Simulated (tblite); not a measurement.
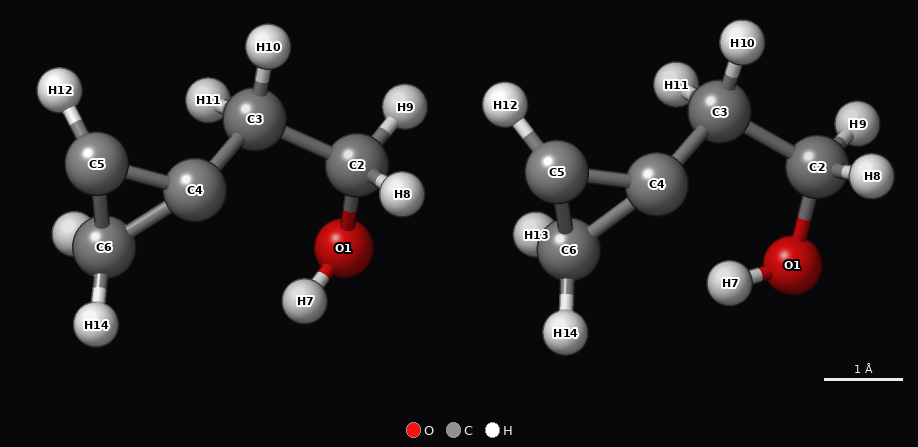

Two geometries of C5H8O (charge −1, multiplicity 2), drawn at one scale. One is the start of a relaxation, the other its converged end. A ball-and-stick model, seen at a tilt.

Level of theory: GFN2-xTB geometry optimisation, gas phase (tblite). 

Q: Which of the two is the end point?

A: The right one is the relaxed one. After 65 geometry steps the energy has fallen by 10.4 kcal/mol. H7 moves most after the best rigid fit: 0.64 Å. Largest moves by element: H 0.64 Å, O 0.45 Å, C 0.16 Å. Among the contacts that change: C4–C6 1.441 → 1.512 Å, C5–C6 1.437 → 1.499 Å, C6–H13 1.069 → 1.110 Å, C2–C3 1.512 → 1.535 Å. Among the angles between lasting bonds that change: C3–C4–C5 122.9° → 130.2°, H13–C6–H14 116.7° → 110.4°, C4–C5–H12 122.1° → 128.1°. Groups turn about O1–C2 by about 30°, C2–C3 by about 20°. Cost: 0.23 s on 1 thread of Arm Neoverse V2, on a shared host.
